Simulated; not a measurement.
# Neighbours in GeBr₂, shell by shell

GeBr₂, trigonal, space group P3̄m1 (No. 164); a = 3.974 Å and c = 6.511 Å. This is the relaxed structure, by PBEsol.

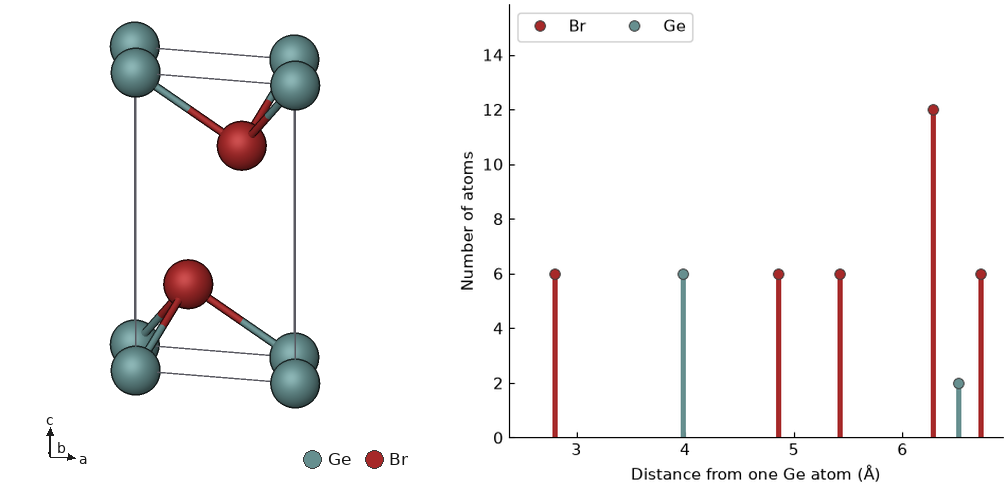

Counting outward from one Ge, the atoms come in shells: 6 Br at 2.80 Å, 6 Ge at 3.97 Å, 6 Br at 4.86 Å and 6 Br at 5.42 Å. These are the distances at which a pair distribution function of the crystal peaks. The nearest other Ge atoms lie 3.97 Å away, 1.42 times as far as the first shell.

| distance (Å) | element | atoms |
| --- | --- | --- |
| 2.797 | Br | 6 |
| 3.974 | Ge | 6 |
| 4.859 | Br | 6 |
| 5.421 | Br | 6 |
| 6.277 | Br | 12 |
| 6.511 | Ge | 2 |
| 6.721 | Br | 6 |

This arrangement was built for the calculation; it isn't taken from a measured crystal.

The run (cell relaxation, PBEsol, GeBr2, 3 atoms, k-mesh 9×9×4, cutoff 420 eV) took 1.3 s on 8 threads of Arm Neoverse V2, shared host.
